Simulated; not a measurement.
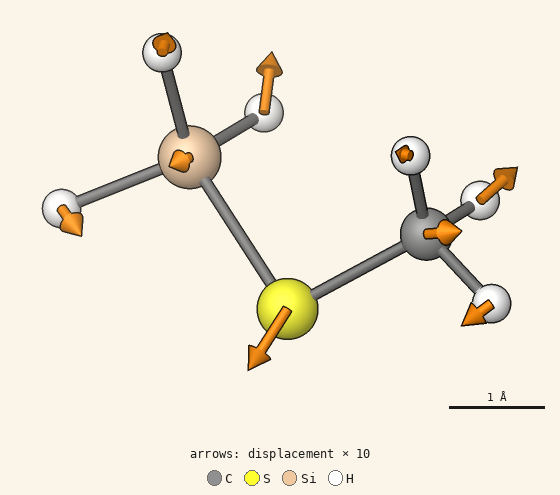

This is a relaxation of CH6SSi. The starting structure is drawn; orange arrows show the displacements, magnified 10 times. The two geometries are superimposed by the best rigid fit.

Style: ball-and-stick. Shown at a tilt.

The run was meant to prepare an end point of a later path (hydrogen shift) calculation, from a guessed geometry; whether the relaxed structure still is that end point isn't judged here.

Computed with RKS PBE/cc-pVDZ. Set-up: no spin polarisation; force threshold 0.02 eV/Å; at most 50 steps.

**Describe the change and its energy.**

The energy falls by 7.59 kcal/mol in 5 geometry steps. The largest force component goes from 3.4 to 0.0039 eV/Å. The S atom moves most after the best rigid fit: 0.080 Å. Largest moves by element: S 0.080 Å, H 0.075 Å, C 0.051 Å, Si 0.033 Å. Among the contacts that change: C–S 1.740 → 1.844 Å, H–Si 1.425 → 1.512 Å, C–H 1.041 → 1.107 Å, C–H 1.142 → 1.106 Å. Among the angles between lasting bonds that change: H–C–H 103.8° → 108.9°, S–C–H 110.9° → 106.3°, H–Si–H 112.2° → 108.1°. The run took roughly 14 core-seconds on a shared host.
